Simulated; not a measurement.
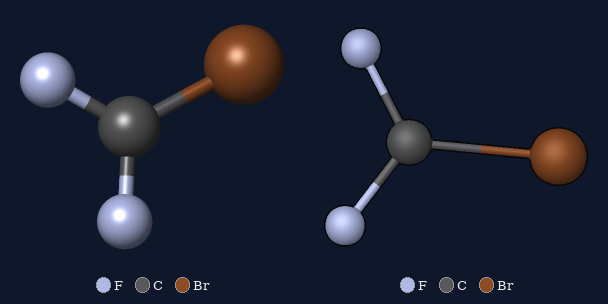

The picture comes from a calculation with the program.

The same structure drawn twice, from different directions.

State: charge +1, singlet.

Which formula does it have?

CBrF₂⁺, 4 atoms: 1 carbon, 1 bromine and 2 fluorine.

How many atoms are distinct by symmetry?

3: 2 F, 1 C, 1 Br.

A run of the calculation behind this (4 atoms in its input) took 6.5 s on 2 threads of Arm Neoverse V2. The host was shared, and the program was a development build.
